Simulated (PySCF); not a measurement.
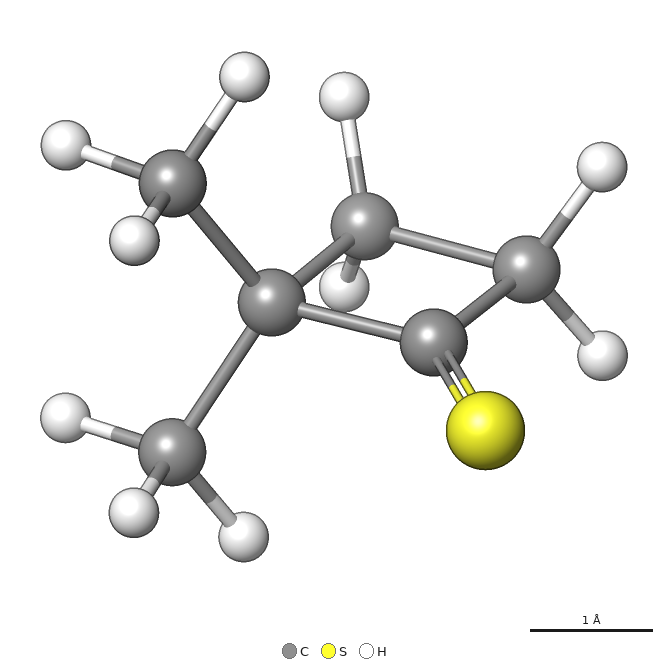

Ball-and-stick drawing of a structure. Multiple sticks mark multiple bonds (one Kekulé form).

Computed geometry: GFN2-xTB optimisation. No frequency run is at hand to confirm it as a minimum.

Count the atoms of each element.

C₆H₁₀S, 17 atoms: 6 carbon, 10 hydrogen and 1 sulfur.

What is the point group of this geometry?

Cs.

Count the bonded pairs by element.

10 C–H, 6 C–C, 1 C–S.

Does it have rings?

Independent rings (smallest set): 1 of 4 members.

What is its SMILES?

CC1(C)CCC1=S

Run time: the B3LYP/pcJ-1 indirect spin-spin coupling run behind this (17 atoms in its input) took 2.3 min of wall time on one thread (processor not recorded).
